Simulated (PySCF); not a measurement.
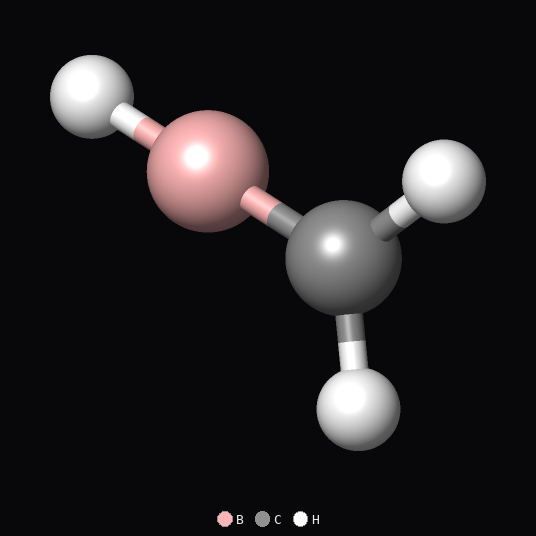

Figure made from data computed with PySCF.

The picture shows a molecular structure as a ball-and-stick model.

Question: What is the molecular formula?

Answer: CH3B, 5 atoms: 1 carbon, 3 hydrogen and 1 boron.

Question: Give the symmetry (Schoenflies symbol).

Answer: C2v.

Cost: the PBE0-D4/def2-TZVP relaxation behind this (5 atoms in its input) took 22 s of wall time on 4 threads of Arm Neoverse V1. The host was shared with other jobs.
